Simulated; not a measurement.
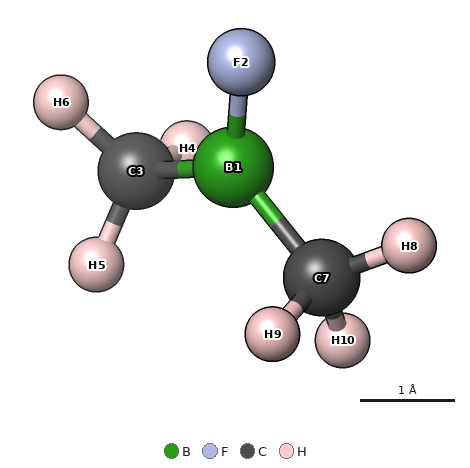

**Figure 1.** The structure as given in the input (ball-and-stick view, seen at a tilt; atoms are numbered from 1 in the order of the input).

Molecular dynamics of C2H6BF (part 1 of 3)

- system: C2H6BF
- method: RKS PBE0-D4/def2-SVP

It belongs to a series of runs on one base structure; here: dynamics from the start. Figures and captions count atoms from 1; the log counts them from 0 in places.

### Input
```yaml
crystal:
  periodic: [false, false, false]
  atoms:
    - { symbol: B, position_ang: [0.002684, -0.06825, -0.062715] }
    - { symbol: F, position_ang: [0.000489, -0.230348, 1.264963] }
    - { symbol: C, position_ang: [1.387977, 0.102813, -0.775534] }
    - { symbol: H, position_ang: [1.68825, -0.891232, -1.156869] }
    - { symbol: H, position_ang: [1.334555, 0.762482, -1.654821] }
    - { symbol: H, position_ang: [2.18447, 0.446467, -0.099694] }
    - { symbol: C, position_ang: [-1.384091, -0.063128, -0.793109] }
    - { symbol: H, position_ang: [-2.145314, -0.656651, -0.265337] }
    - { symbol: H, position_ang: [-1.746534, 0.981955, -0.805158] }
    - { symbol: H, position_ang: [-1.322484, -0.384207, -1.843226] }
basis:
  gaussian: { orbitals: def2-SVP }
hamiltonian:
  xc: pbe0
  dispersion: d4
md:
  timestep: 0.5
  n_steps: 150
  ensemble: nve
  temperature: 3000.0
  initial_velocities: maxwell_boltzmann
  seed: 86560
```

Machine: 1 thread of Arm Neoverse V1, 24 GiB of memory available, shared host.

Launched with:
```bash
dft run input.yaml --threads 1 --pin off --max-ram 2048MiB --backend cpu --events-out ev --progress --plain --runs-dir out
```

### Output
```
Engine: dft, aarch64-unknown-linux-gnu
Functional definition: PBE0
  parameter a = 0.25
  parameter kappa = 0.804
  parameter beta = 0.06672455060314922
  exchange = (1 - a)*pbe_x(kappa = kappa, mu = beta*pi^2/3) + a*exact_x
  correlation = pbe_c(beta = beta)
960 factors; integrals over basis functions are off by at most 5.3e-4 eV
mean field evaluation 1: about -5549.9274 eV, gradient 5.5e1 eV
mean field evaluation 2: about -5549.6442 eV, gradient 5.4e1 eV
mean field evaluation 4: about -5556.8178 eV, gradient 1.6e0 eV
mean field evaluation 8: about -5556.8191 eV, gradient 4.3e-2 eV
mean field -5556.81905936 eV, -204.2093338841 hartree, gradient 1.3e-5 eV, S^2 0.000000; 0 other end points of the search recorded, 0 dependent functions left out
the calculation of the forces begins
reference -5556.81908440 eV, -204.2093348046 hartree; 16, 16 occupied and 70, 70 virtual orbitals, 960 factors
md step     0: t =     0.00 fs  T =  3000.0 K  F+E_penalty+E_count = -5556.92978356 eV  E_kin = 3.102240 eV  conserved = -5553.82754358 eV  (24 SCF iters)
these checks for a lower state are left out or cut short: starts, cluster_reference, orbital_swaps, neighbouring_geometries, increment
960 factors; integrals over basis functions are off by at most 5.2e-4 eV
mean field evaluation 16: about -5556.7463 eV, gradient 2.5e0 eV
mean field -5556.76646913 eV, -204.2074012289 hartree, gradient 3.0e-5 eV, S^2 0.000000; 0 other end points of the search recorded, 0 dependent functions left out
the calculation of the forces begins
reference -5556.76649409 eV, -204.2074021463 hartree; 16, 16 occupied and 70, 70 virtual orbitals, 960 factors
md step     1: t =     0.50 fs  T =  2949.8 K  F+E_penalty+E_count = -5556.87723951 eV  E_kin = 3.050325 eV  conserved = -5553.82691425 eV  (24 SCF iters, 3 dispersion substeps)
[... from here on the SCF iterations and repeated set-up lines of each step are left out, up to the last step ...]
md step     2: t =     1.00 fs  T =  2809.7 K  F+E_penalty+E_count = -5556.73027570 eV  E_kin = 2.905410 eV  conserved = -5553.82486556 eV  (24 SCF iters, 3 dispersion substeps)
md step     3: t =     1.50 fs  T =  2609.6 K  F+E_penalty+E_count = -5556.52059170 eV  E_kin = 2.698547 eV  conserved = -5553.82204440 eV  (24 SCF iters, 3 dispersion substeps)
md step     4: t =     2.00 fs  T =  2389.9 K  F+E_penalty+E_count = -5556.29112105 eV  E_kin = 2.471383 eV  conserved = -5553.81973790 eV  (23 SCF iters, 3 dispersion substeps)
md step     5: t =     2.50 fs  T =  2183.7 K  F+E_penalty+E_count = -5556.07714326 eV  E_kin = 2.258152 eV  conserved = -5553.81899164 eV  (23 SCF iters, 3 dispersion substeps)
md step     6: t =     3.00 fs  T =  2003.3 K  F+E_penalty+E_count = -5555.89123968 eV  E_kin = 2.071581 eV  conserved = -5553.81965876 eV  (24 SCF iters, 3 dispersion substeps)
md step     7: t =     3.50 fs  T =  1841.6 K  F+E_penalty+E_count = -5555.72496607 eV  E_kin = 1.904335 eV  conserved = -5553.82063151 eV  (24 SCF iters, 3 dispersion substeps)
md step     8: t =     4.00 fs  T =  1685.9 K  F+E_penalty+E_count = -5555.56426812 eV  E_kin = 1.743311 eV  conserved = -5553.82095704 eV  (24 SCF iters, 3 dispersion substeps)
md step     9: t =     4.50 fs  T =  1530.9 K  F+E_penalty+E_count = -5555.40353523 eV  E_kin = 1.583077 eV  conserved = -5553.82045806 eV  (24 SCF iters, 3 dispersion substeps)
md step    10: t =     5.00 fs  T =  1382.4 K  F+E_penalty+E_count = -5555.24905327 eV  E_kin = 1.429556 eV  conserved = -5553.81949683 eV  (24 SCF iters, 3 dispersion substeps)
md step    11: t =     5.50 fs  T =  1253.1 K  F+E_penalty+E_count = -5555.11434339 eV  E_kin = 1.295834 eV  conserved = -5553.81850978 eV  (24 SCF iters, 3 dispersion substeps)
md step    12: t =     6.00 fs  T =  1156.7 K  F+E_penalty+E_count = -5555.01384318 eV  E_kin = 1.196082 eV  conserved = -5553.81776126 eV  (24 SCF iters, 3 dispersion substeps)
md step    13: t =     6.50 fs  T =  1103.8 K  F+E_penalty+E_count = -5554.95874475 eV  E_kin = 1.141410 eV  conserved = -5553.81733519 eV  (24 SCF iters, 3 dispersion substeps)
md step    14: t =     7.00 fs  T =  1100.7 K  F+E_penalty+E_count = -5554.95541082 eV  E_kin = 1.138182 eV  conserved = -5553.81722848 eV  (24 SCF iters, 3 dispersion substeps)
md step    15: t =     7.50 fs  T =  1148.6 K  F+E_penalty+E_count = -5555.00515556 eV  E_kin = 1.187710 eV  conserved = -5553.81744516 eV  (24 SCF iters, 3 dispersion substeps)
md step    16: t =     8.00 fs  T =  1243.6 K  F+E_penalty+E_count = -5555.10406475 eV  E_kin = 1.286027 eV  conserved = -5553.81803823 eV  (25 SCF iters, 3 dispersion substeps)
md step    17: t =     8.50 fs  T =  1376.3 K  F+E_penalty+E_count = -5555.24227733 eV  E_kin = 1.423204 eV  conserved = -5553.81907318 eV  (24 SCF iters, 3 dispersion substeps)
md step    18: t =     9.00 fs  T =  1530.6 K  F+E_penalty+E_count = -5555.40325553 eV  E_kin = 1.582718 eV  conserved = -5553.82053768 eV  (24 SCF iters, 3 dispersion substeps)
md step    19: t =     9.50 fs  T =  1684.6 K  F+E_penalty+E_count = -5555.56431090 eV  E_kin = 1.742041 eV  conserved = -5553.82226971 eV  (24 SCF iters, 3 dispersion substeps)
md step    20: t =    10.00 fs  T =  1813.6 K  F+E_penalty+E_count = -5555.69935461 eV  E_kin = 1.875387 eV  conserved = -5553.82396786 eV  (24 SCF iters, 3 dispersion substeps)
md step    21: t =    10.50 fs  T =  1893.8 K  F+E_penalty+E_count = -5555.78365906 eV  E_kin = 1.958389 eV  conserved = -5553.82526986 eV  (24 SCF iters, 3 dispersion substeps)
md step    22: t =    11.00 fs  T =  1908.6 K  F+E_penalty+E_count = -5555.79948346 eV  E_kin = 1.973670 eV  conserved = -5553.82581386 eV  (24 SCF iters, 3 dispersion substeps)
md step    23: t =    11.50 fs  T =  1853.2 K  F+E_penalty+E_count = -5555.74160319 eV  E_kin = 1.916337 eV  conserved = -5553.82526592 eV  (24 SCF iters, 3 dispersion substeps)
md step    24: t =    12.00 fs  T =  1739.2 K  F+E_penalty+E_count = -5555.62200142 eV  E_kin = 1.798513 eV  conserved = -5553.82348833 eV  (24 SCF iters, 3 dispersion substeps)
md step    25: t =    12.50 fs  T =  1595.6 K  F+E_penalty+E_count = -5555.47091491 eV  E_kin = 1.649957 eV  conserved = -5553.82095803 eV  (24 SCF iters, 3 dispersion substeps)
md step    26: t =    13.00 fs  T =  1459.8 K  F+E_penalty+E_count = -5555.32847129 eV  E_kin = 1.509510 eV  conserved = -5553.81896133 eV  (24 SCF iters, 3 dispersion substeps)
md step    27: t =    13.50 fs  T =  1360.2 K  F+E_penalty+E_count = -5555.22535128 eV  E_kin = 1.406604 eV  conserved = -5553.81874746 eV  (24 SCF iters, 3 dispersion substeps)
md step    28: t =    14.00 fs  T =  1300.5 K  F+E_penalty+E_count = -5555.16506136 eV  E_kin = 1.344849 eV  conserved = -5553.82021275 eV  (24 SCF iters, 3 dispersion substeps)
md step    29: t =    14.50 fs  T =  1260.6 K  F+E_penalty+E_count = -5555.12553513 eV  E_kin = 1.303561 eV  conserved = -5553.82197449 eV  (24 SCF iters, 3 dispersion substeps)
md step    30: t =    15.00 fs  T =  1214.7 K  F+E_penalty+E_count = -5555.07892776 eV  E_kin = 1.256121 eV  conserved = -5553.82280711 eV  (24 SCF iters, 3 dispersion substeps)
md step    31: t =    15.50 fs  T =  1148.4 K  F+E_penalty+E_count = -5555.01007379 eV  E_kin = 1.187570 eV  conserved = -5553.82250422 eV  (24 SCF iters, 3 dispersion substeps)
md step    32: t =    16.00 fs  T =  1063.1 K  F+E_penalty+E_count = -5554.92082842 eV  E_kin = 1.099285 eV  conserved = -5553.82154314 eV  (24 SCF iters, 3 dispersion substeps)
md step    33: t =    16.50 fs  T =   970.4 K  F+E_penalty+E_count = -5554.82395309 eV  E_kin = 1.003511 eV  conserved = -5553.82044179 eV  (24 SCF iters, 3 dispersion substeps)
md step    34: t =    17.00 fs  T =   885.9 K  F+E_penalty+E_count = -5554.73557005 eV  E_kin = 0.916116 eV  conserved = -5553.81945453 eV  (24 SCF iters, 3 dispersion substeps)
md step    35: t =    17.50 fs  T =   824.3 K  F+E_penalty+E_count = -5554.67101121 eV  E_kin = 0.852404 eV  conserved = -5553.81860757 eV  (24 SCF iters, 3 dispersion substeps)
md step    36: t =    18.00 fs  T =   798.8 K  F+E_penalty+E_count = -5554.64391889 eV  E_kin = 0.826046 eV  conserved = -5553.81787265 eV  (24 SCF iters, 3 dispersion substeps)
md step    37: t =    18.50 fs  T =   820.9 K  F+E_penalty+E_count = -5554.66620439 eV  E_kin = 0.848880 eV  conserved = -5553.81732409 eV  (24 SCF iters, 3 dispersion substeps)
md step    38: t =    19.00 fs  T =   898.8 K  F+E_penalty+E_count = -5554.74659879 eV  E_kin = 0.929414 eV  conserved = -5553.81718449 eV  (24 SCF iters, 3 dispersion substeps)
md step    39: t =    19.50 fs  T =  1034.2 K  F+E_penalty+E_count = -5554.88715938 eV  E_kin = 1.069438 eV  conserved = -5553.81772123 eV  (24 SCF iters, 3 dispersion substeps)
md step    40: t =    20.00 fs  T =  1218.7 K  F+E_penalty+E_count = -5555.07929420 eV  E_kin = 1.260245 eV  conserved = -5553.81904967 eV  (25 SCF iters, 3 dispersion substeps)
md step    41: t =    20.50 fs  T =  1432.4 K  F+E_penalty+E_count = -5555.30221010 eV  E_kin = 1.481231 eV  conserved = -5553.82097904 eV  (24 SCF iters, 3 dispersion substeps)
md step    42: t =    21.00 fs  T =  1646.8 K  F+E_penalty+E_count = -5555.52599805 eV  E_kin = 1.702968 eV  conserved = -5553.82302988 eV  (24 SCF iters, 3 dispersion substeps)
md step    43: t =    21.50 fs  T =  1832.0 K  F+E_penalty+E_count = -5555.71904498 eV  E_kin = 1.894427 eV  conserved = -5553.82461764 eV  (25 SCF iters, 3 dispersion substeps)
md step    44: t =    22.00 fs  T =  1964.7 K  F+E_penalty+E_count = -5555.85695470 eV  E_kin = 2.031664 eV  conserved = -5553.82529052 eV  (24 SCF iters, 3 dispersion substeps)
md step    45: t =    22.50 fs  T =  2035.1 K  F+E_penalty+E_count = -5555.92937225 eV  E_kin = 2.104474 eV  conserved = -5553.82489860 eV  (24 SCF iters, 3 dispersion substeps)
md step    46: t =    23.00 fs  T =  2048.6 K  F+E_penalty+E_count = -5555.94206815 eV  E_kin = 2.118388 eV  conserved = -5553.82368046 eV  (24 SCF iters, 3 dispersion substeps)
md step    47: t =    23.50 fs  T =  2021.9 K  F+E_penalty+E_count = -5555.91307563 eV  E_kin = 2.090827 eV  conserved = -5553.82224867 eV  (24 SCF iters, 3 dispersion substeps)
md step    48: t =    24.00 fs  T =  1974.8 K  F+E_penalty+E_count = -5555.86348449 eV  E_kin = 2.042132 eV  conserved = -5553.82135270 eV  (24 SCF iters, 3 dispersion substeps)
md step    49: t =    24.50 fs  T =  1919.9 K  F+E_penalty+E_count = -5555.80667612 eV  E_kin = 1.985280 eV  conserved = -5553.82139575 eV  (24 SCF iters, 3 dispersion substeps)
md step    50: t =    25.00 fs  T =  1857.4 K  F+E_penalty+E_count = -5555.74274835 eV  E_kin = 1.920661 eV  conserved = -5553.82208718 eV  (24 SCF iters, 3 dispersion substeps)
md step    51: t =    25.50 fs  T =  1779.2 K  F+E_penalty+E_count = -5555.66257634 eV  E_kin = 1.839876 eV  conserved = -5553.82270054 eV  (24 SCF iters, 3 dispersion substeps)
md step    52: t =    26.00 fs  T =  1678.0 K  F+E_penalty+E_count = -5555.55792741 eV  E_kin = 1.735231 eV  conserved = -5553.82269644 eV  (24 SCF iters, 3 dispersion substeps)
md step    53: t =    26.50 fs  T =  1554.2 K  F+E_penalty+E_count = -5555.42921931 eV  E_kin = 1.607182 eV  conserved = -5553.82203753 eV  (24 SCF iters, 3 dispersion substeps)
md step    54: t =    27.00 fs  T =  1417.1 K  F+E_penalty+E_count = -5555.28640204 eV  E_kin = 1.465385 eV  conserved = -5553.82101706 eV  (24 SCF iters, 3 dispersion substeps)
md step    55: t =    27.50 fs  T =  1281.4 K  F+E_penalty+E_count = -5555.14498612 eV  E_kin = 1.325034 eV  conserved = -5553.81995252 eV  (24 SCF iters, 3 dispersion substeps)
md step    56: t =    28.00 fs  T =  1162.8 K  F+E_penalty+E_count = -5555.02141994 eV  E_kin = 1.202391 eV  conserved = -5553.81902899 eV  (24 SCF iters, 3 dispersion substeps)
md step    57: t =    28.50 fs  T =  1075.2 K  F+E_penalty+E_count = -5554.93015994 eV  E_kin = 1.111842 eV  conserved = -5553.81831797 eV  (24 SCF iters, 3 dispersion substeps)
md step    58: t =    29.00 fs  T =  1029.4 K  F+E_penalty+E_count = -5554.88234507 eV  E_kin = 1.064482 eV  conserved = -5553.81786302 eV  (24 SCF iters, 3 dispersion substeps)
md step    59: t =    29.50 fs  T =  1032.0 K  F+E_penalty+E_count = -5554.88495328 eV  E_kin = 1.067216 eV  conserved = -5553.81773719 eV  (24 SCF iters, 3 dispersion substeps)
md step    60: t =    30.00 fs  T =  1084.7 K  F+E_penalty+E_count = -5554.93967261 eV  E_kin = 1.121641 eV  conserved = -5553.81803116 eV  (24 SCF iters, 3 dispersion substeps)
md step    61: t =    30.50 fs  T =  1182.6 K  F+E_penalty+E_count = -5555.04166123 eV  E_kin = 1.222868 eV  conserved = -5553.81879303 eV  (24 SCF iters, 3 dispersion substeps)
md step    62: t =    31.00 fs  T =  1314.3 K  F+E_penalty+E_count = -5555.17904130 eV  E_kin = 1.359075 eV  conserved = -5553.81996679 eV  (24 SCF iters, 3 dispersion substeps)
md step    63: t =    31.50 fs  T =  1462.8 K  F+E_penalty+E_count = -5555.33398053 eV  E_kin = 1.512609 eV  conserved = -5553.82137157 eV  (24 SCF iters, 3 dispersion substeps)
md step    64: t =    32.00 fs  T =  1608.0 K  F+E_penalty+E_count = -5555.48559032 eV  E_kin = 1.662835 eV  conserved = -5553.82275493 eV  (24 SCF iters, 3 dispersion substeps)
md step    65: t =    32.50 fs  T =  1730.9 K  F+E_penalty+E_count = -5555.61382372 eV  E_kin = 1.789932 eV  conserved = -5553.82389201 eV  (24 SCF iters, 3 dispersion substeps)
md step    66: t =    33.00 fs  T =  1816.5 K  F+E_penalty+E_count = -5555.70299604 eV  E_kin = 1.878388 eV  conserved = -5553.82460771 eV  (25 SCF iters, 3 dispersion substeps)
md step    67: t =    33.50 fs  T =  1856.7 K  F+E_penalty+E_count = -5555.74464750 eV  E_kin = 1.919980 eV  conserved = -5553.82466764 eV  (24 SCF iters, 3 dispersion substeps)
md step    68: t =    34.00 fs  T =  1854.0 K  F+E_penalty+E_count = -5555.74099016 eV  E_kin = 1.917191 eV  conserved = -5553.82379923 eV  (24 SCF iters, 3 dispersion substeps)
md step    69: t =    34.50 fs  T =  1823.8 K  F+E_penalty+E_count = -5555.70807865 eV  E_kin = 1.885933 eV  conserved = -5553.82214613 eV  (24 SCF iters, 3 dispersion substeps)
md step    70: t =    35.00 fs  T =  1790.6 K  F+E_penalty+E_count = -5555.67231049 eV  E_kin = 1.851606 eV  conserved = -5553.82070444 eV  (24 SCF iters, 3 dispersion substeps)
md step    71: t =    35.50 fs  T =  1774.2 K  F+E_penalty+E_count = -5555.65532781 eV  E_kin = 1.834670 eV  conserved = -5553.82065825 eV  (24 SCF iters, 3 dispersion substeps)
md step    72: t =    36.00 fs  T =  1774.9 K  F+E_penalty+E_count = -5555.65741079 eV  E_kin = 1.835420 eV  conserved = -5553.82199070 eV  (24 SCF iters, 3 dispersion substeps)
md step    73: t =    36.50 fs  T =  1774.1 K  F+E_penalty+E_count = -5555.65794643 eV  E_kin = 1.834526 eV  conserved = -5553.82342089 eV  (24 SCF iters, 3 dispersion substeps)
md step    74: t =    37.00 fs  T =  1750.2 K  F+E_penalty+E_count = -5555.63368034 eV  E_kin = 1.809855 eV  conserved = -5553.82382516 eV  (24 SCF iters, 3 dispersion substeps)
md step    75: t =    37.50 fs  T =  1694.7 K  F+E_penalty+E_count = -5555.57557260 eV  E_kin = 1.752453 eV  conserved = -5553.82311983 eV  (24 SCF iters, 3 dispersion substeps)
md step    76: t =    38.00 fs  T =  1614.3 K  F+E_penalty+E_count = -5555.49124628 eV  E_kin = 1.669340 eV  conserved = -5553.82190586 eV  (23 SCF iters, 3 dispersion substeps)
md step    77: t =    38.50 fs  T =  1524.2 K  F+E_penalty+E_count = -5555.39690757 eV  E_kin = 1.576099 eV  conserved = -5553.82080856 eV  (24 SCF iters, 3 dispersion substeps)
md step    78: t =    39.00 fs  T =  1438.9 K  F+E_penalty+E_count = -5555.30810377 eV  E_kin = 1.487953 eV  conserved = -5553.82015104 eV  (24 SCF iters, 3 dispersion substeps)
md step    79: t =    39.50 fs  T =  1368.0 K  F+E_penalty+E_count = -5555.23456384 eV  E_kin = 1.414621 eV  conserved = -5553.81994327 eV  (24 SCF iters, 3 dispersion substeps)
md step    80: t =    40.00 fs  T =  1314.9 K  F+E_penalty+E_count = -5555.17973958 eV  E_kin = 1.359755 eV  conserved = -5553.81998482 eV  (23 SCF iters, 3 dispersion substeps)
md step    81: t =    40.50 fs  T =  1280.0 K  F+E_penalty+E_count = -5555.14363538 eV  E_kin = 1.323640 eV  conserved = -5553.81999588 eV  (24 SCF iters, 3 dispersion substeps)
md step    82: t =    41.00 fs  T =  1264.0 K  F+E_penalty+E_count = -5555.12688833 eV  E_kin = 1.307122 eV  conserved = -5553.81976595 eV  (25 SCF iters, 3 dispersion substeps)
md step    83: t =    41.50 fs  T =  1271.2 K  F+E_penalty+E_count = -5555.13376760 eV  E_kin = 1.314473 eV  conserved = -5553.81929470 eV  (24 SCF iters, 3 dispersion substeps)
md step    84: t =    42.00 fs  T =  1308.5 K  F+E_penalty+E_count = -5555.17197942 eV  E_kin = 1.353132 eV  conserved = -5553.81884737 eV  (24 SCF iters, 3 dispersion substeps)
md step    85: t =    42.50 fs  T =  1382.6 K  F+E_penalty+E_count = -5555.24853372 eV  E_kin = 1.429678 eV  conserved = -5553.81885594 eV  (24 SCF iters, 3 dispersion substeps)
```

The PBE0-D4/def2-SVP dynamics run behind this (10 atoms in its input) took 6.9 min (wall time) on one thread of Arm Neoverse V1. The machine was shared with other jobs. The program was a development build.
